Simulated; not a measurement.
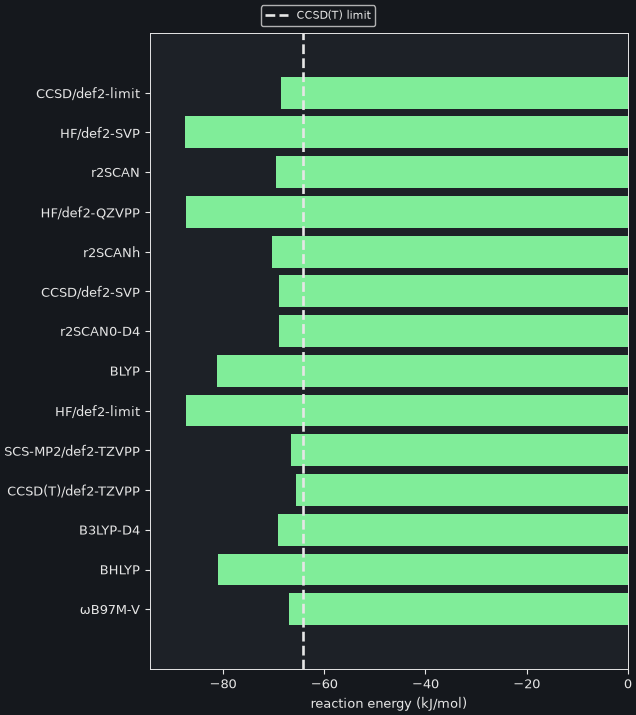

Electronic reaction energy of C₂H₉BOSi (BC(C)O[SiH3]) + H₂ ([H][H]) → CH₇BOSi (BCO[SiH3]) + CH₄ (C) (SMILES in brackets) at several levels (functionals in def2-TZVPP unless a basis is named), isolated molecules at PBE0-D4 triple-zeta geometries, minima by their frequencies, no zero-point or thermal terms. The line is frozen-core CCSD(T) at the basis limit (MP2 extrapolated from triple and quadruple zeta, plus CCSD(T) less MP2 in a smaller set). No dispersion term is added to r2SCAN, r2SCANh, BLYP and BHLYP. The distance of HF/def2-SVP, CCSD/def2-SVP, SCS-MP2/def2-TZVPP and CCSD(T)/def2-TZVPP to the limit includes basis error.

Which level comes closest to the line (CCSD(T) limit), and which misses most?

Closest CCSD(T)/def2-TZVPP (−65.5 kJ/mol), against −64.1 kJ/mol; farthest HF/def2-SVP (−87.5 kJ/mol).

Give the values.

```
             level  kJ/mol  less CCSD(T) limit
   CCSD/def2-limit   −68.5                −4.3
       HF/def2-SVP   −87.5               −23.3
            r2SCAN   −69.5                −5.4
     HF/def2-QZVPP   −87.3               −23.1
           r2SCANh   −70.3                −6.2
     CCSD/def2-SVP   −68.9                −4.7
        r2SCAN0-D4   −69.0                −4.9
              BLYP   −81.1               −17.0
     HF/def2-limit   −87.3               −23.1
SCS-MP2/def2-TZVPP   −66.5                −2.3
CCSD(T)/def2-TZVPP   −65.5                −1.4
          B3LYP-D4   −69.1                −5.0
             BHLYP   −80.9               −16.8
           ωB97M-V   −67.0                −2.9
     CCSD(T) limit   −64.1                 0.0
```

Known limits of this run: one conformer of each flexible molecule.
